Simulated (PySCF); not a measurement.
# C3HN (cyanoacetylene): levels of theory compared

Aim: a comparison of 6 runs (HF/STO-3G, B3LYP/6-31G*, B3LYP/def2-SVPD, PBE0/def2-SVPD, r2SCAN/def2-SVPD, wB97M-V/def2-SVPD) of C3HN (cyanoacetylene). Input form: a Python script.

Program for the calculation: PySCF 2.14.0.

2 further runs of the same task are left out: 2 set aside as unsound or not needed.

## (1) Starting point

C3HN: 5 atoms, total charge 0, spin state singlet. As SMILES, `C#CC#N`. Geometry: relaxed at PBE0-D4/def2-TZVP.

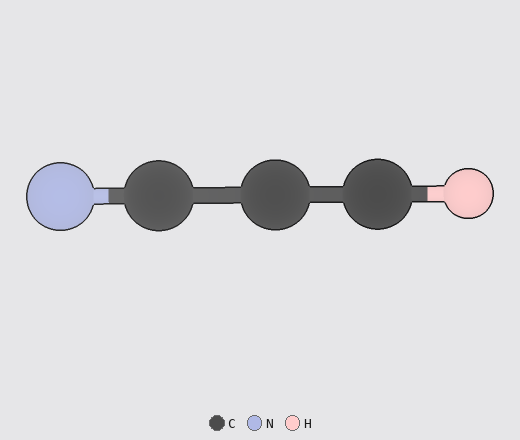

The structure, seen from a chosen angle (carbon dark grey, nitrogen light blue, hydrogen pink).

## (2) The energy at HF/STO-3G (run 1)

The input, calc.py:

```python
# C#CC#N
from pyscf import gto

mol = gto.M(
    atom='''
C       -0.137800       1.253000       0.148800
C       -0.000300       0.068900       0.002100
C        0.157500      -1.280600      -0.165000
N        0.291100      -2.418400      -0.305600
H       -0.260600       2.303500       0.278300
''',
    basis='sto-3g',
    charge=0,
    verbose=3,
    max_memory=1860,
    spin=0,
)

calc0 = mol.RHF()
calc0.conv_tol = 1e-10
calc0.kernel()
if not calc0.converged:
    calc0 = calc0.newton().run(calc0.mo_coeff, calc0.mo_occ)

etot = calc0.e_tot
print('Final energy', etot)
```

Started as:

```sh
$ OMP_NUM_THREADS=1 python calc.py
```

The program printed:

```text
converged SCF energy = -166.40762645194
Final energy -166.40762645194008
```

It took 0.58 s on 1 thread of Arm Neoverse V2, shared host; peak memory 0.12 GiB.

## (3) The energy at B3LYP/6-31G(d) (spherical functions) (run 2)

The input, calc.py:

```python
# C#CC#N
from pyscf import gto, dft

mol = gto.M(
    atom='''
C     -0.260404     2.367827     0.281191
C     -0.000567     0.130202     0.003968
C      0.297632    -2.419983    -0.311805
N      0.550099    -4.570114    -0.577500
H     -0.492463     4.352984     0.525911
''',
    max_memory=1860,
    verbose=4,
    basis='6-31g*',
    unit='bohr',
    charge=0,
    spin=0,
)

myscf = dft.RKS(mol)
myscf.xc = 'b3lyp'
myscf.conv_tol = 1e-10
myscf.grids.level = 5
myscf.kernel()
if not myscf.converged:
    myscf = myscf.newton().run(myscf.mo_coeff, myscf.mo_occ)

e_tot = myscf.e_tot
print('E(%s) = %.9f' % ('B3LYP', e_tot))
```

Started as:

```sh
$ OMP_NUM_THREADS=1 python calc.py
```

The program printed:

```text
PySCF version 2.14.0

[... 73 lines left out ...]
converged SCF energy = -169.567261670535
E(B3LYP) = -169.567261671
```

Wall time 6.3 s (1 thread of Arm Neoverse V2, shared host); peak memory 0.3 GiB.

## (4) The energy at B3LYP/def2-SVPD (run 3)

The input, job.py:

```python
from pyscf import gto, dft

system = gto.Mole()
system.atom = '''
C     -0.137800     1.253000     0.148800
C     -0.000300     0.068900     0.002100
C      0.157500    -1.280600    -0.165000
N      0.291100    -2.418400    -0.305600
H     -0.260600     2.303500     0.278300
'''
system.spin = 0
system.basis = 'def2-svpd'
system.verbose = 4
system.max_memory = 1860
system.build()

calc0 = dft.RKS(system)
calc0.xc = 'b3lyp'
calc0.grids.level = 5
calc0.conv_tol = 1e-10
calc0.kernel()
if not calc0.converged:
    calc0 = calc0.newton().run(calc0.mo_coeff, calc0.mo_occ)

e_tot = calc0.e_tot
print(f'total energy: {e_tot:.8f} hartree')
```

Started as:

```sh
$ OMP_NUM_THREADS=1 python job.py
```

The program printed:

```text
PySCF version 2.14.0

[... 73 lines left out ...]
converged SCF energy = -169.454303860739
total energy: -169.45430386 hartree
```

Run time: 10 s. Hardware: 1 thread of Arm Neoverse V2, shared host; peak memory 0.42 GiB.

Runs 4 to 5 aren't shown in full; the table further down has their settings and results.

## (5) The energy at wB97M-V/def2-SVPD (run 6)

The input, input.py:

```python
from pyscf import gto, dft

molecule = gto.M(
    atom='''
C       -0.137800       1.253000       0.148800
C       -0.000300       0.068900       0.002100
C        0.157500      -1.280600      -0.165000
N        0.291100      -2.418400      -0.305600
H       -0.260600       2.303500       0.278300
''',
    basis='def2-svpd',
    charge=0,
    max_memory=1860,
    verbose=3,
)

mf = dft.RKS(molecule)
mf.xc = 'wb97m-v'
mf.conv_tol = 1e-10
mf.nlcgrids.level = 1
mf.grids.level = 5
mf.kernel()
if not mf.converged:
    mf = mf.newton().run(mf.mo_coeff, mf.mo_occ)

e_final = mf.e_tot
print('E = %.10f Eh' % e_final)
```

Started as:

```sh
$ OMP_NUM_THREADS=1 python input.py
```

The program printed:

```text
converged SCF energy = -169.393325301443
E = -169.3933253014 Eh
```

Wall time 43 s (1 thread of Arm Neoverse V2, shared host); peak memory 0.47 GiB.

## (6) All runs side by side

```
run                               level  integration grid  nlc grid  energy (Eh)  dipole moment (D)  HOMO energy (eV)  LUMO energy (eV)  wall time
  1                           HF/STO-3G                 –         –  -166.407626               3.13             -9.81              6.51     0.58 s
  2  B3LYP/6-31G* (spherical functions)                 5         –  -169.567262               3.81             -8.44             -1.40      6.3 s
  3                     B3LYP/def2-SVPD                 5         –  -169.454304               3.88             -8.83             -1.85       10 s
  4                      PBE0/def2-SVPD                 5         –  -169.243111               3.88             -9.08             -1.63      9.9 s
  5                    r2SCAN/def2-SVPD                 5         –  -169.345500               3.90             -8.14             -2.45       21 s
  6                   wB97M-V/def2-SVPD                 5         1  -169.393325               3.89            -11.24              0.56       43 s
```

## (7) Outcome

| quantity | value |
| --- | --- |
| run 6: total energy | -169.39333 Eh |
| run 6: dipole moment | 3.89 D |
| run 6: HOMO energy | -11.24 eV |
| run 6: LUMO energy | 0.56 eV |
| run 6: HOMO–LUMO gap | 11.81 eV |

What this shows: The dipole moment (its size) runs from 3.13 D (HF/STO-3G) to 3.90 D (r2SCAN/def2-SVPD). The two ends differ in method and basis. The HOMO–LUMO gap runs from 5.68 eV (r2SCAN/def2-SVPD) to 16.32 eV (HF/STO-3G). Totals of different functionals can't be ranked against each other. In run 1 the basis is minimal, so the values are rough. All runs together took 91 s, the longest 43 s.
